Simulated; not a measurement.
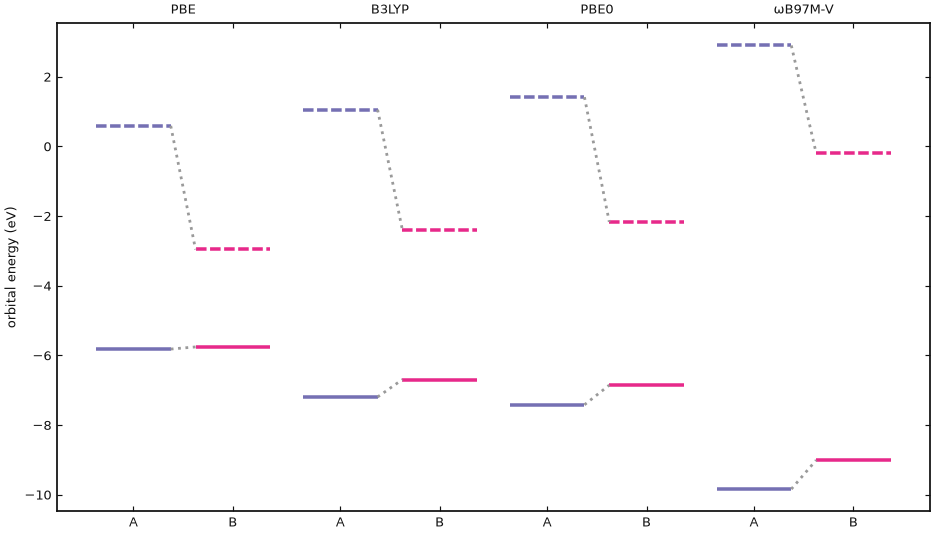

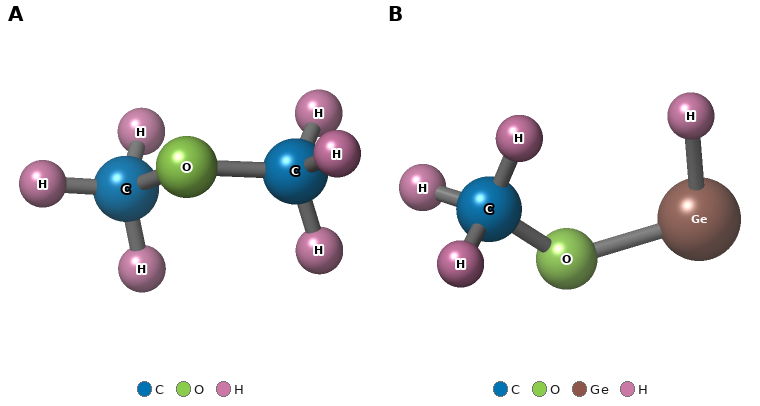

One change: A, C₂H₆O (SMILES COC), becomes B, CH₄GeO (SMILES C[O][GeH]). CH₃ on O is replaced by GeH. HOMO (solid) and LUMO (dashed) computed in def2-TZVPP at PBE0-D4/def2-TZVP geometries, both minima by their frequencies, gas phase. Empty levels above zero depend strongly on the basis.

> What does the change do to HOMO and LUMO?

PBE: the HOMO rises by 0.06 eV, the LUMO falls by 3.55 eV, and the separation goes from 6.41 to 2.80 eV. B3LYP: the HOMO rises by 0.50 eV, the LUMO falls by 3.45 eV, and the separation goes from 8.25 to 4.29 eV. PBE0: the HOMO rises by 0.56 eV, the LUMO falls by 3.58 eV, and the separation goes from 8.83 to 4.69 eV. ωB97M-V: the HOMO rises by 0.83 eV, the LUMO falls by 3.08 eV, and the separation goes from 12.74 to 8.82 eV.

> Do the functionals agree on the effect?

They agree on the direction for both levels; the HOMO shift lies between 0.06 and 0.83 eV and the LUMO shift between −3.58 and −3.08 eV, while the separations themselves differ by up to 6.3 eV between functionals.
